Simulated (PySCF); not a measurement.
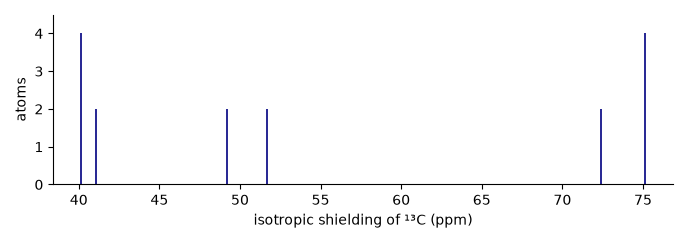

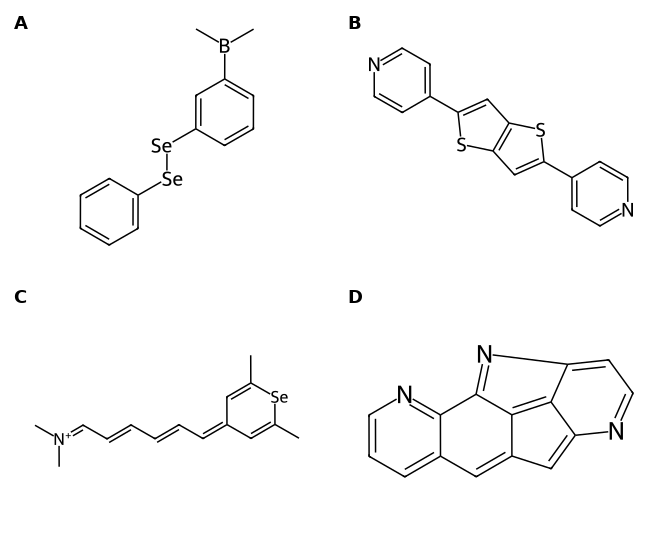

The sticks are computed shieldings of one of the molecules, for one fixed geometry (GFN2-xTB) with near-equal lines merged to their mean. Low shielding means a high chemical shift. Method: GIAO KT2/pcSseg-1 NMR shielding, non-relativistic, gas phase (PySCF 2.14.0).

### Match the spectrum to a structure.

B, `c1cc(-c2cc3sc(-c4ccncc4)cc3s2)ccn1`. Its 16 C atoms give lines at 40.2 (4 atoms), 41.1 (2 atoms), 49.2 (2 atoms), 51.7 (2 atoms), 72.4 (2 atoms), 75.1 (4 atoms) ppm.

The geometry is semi-empirical. Around B, Se such bond lengths and angles can be off by a tenth of an ångström or more and by several degrees, and values that hang on the shape move with them.

Run times: 4 timed runs behind this (KT2/pcSseg-1 NMR shielding; inputs of 25 to 37 atoms) took 44 to 88 s of wall time each, on one thread of Arm Neoverse N1 or Arm Neoverse V1. The hosts were shared, so the times are rough.
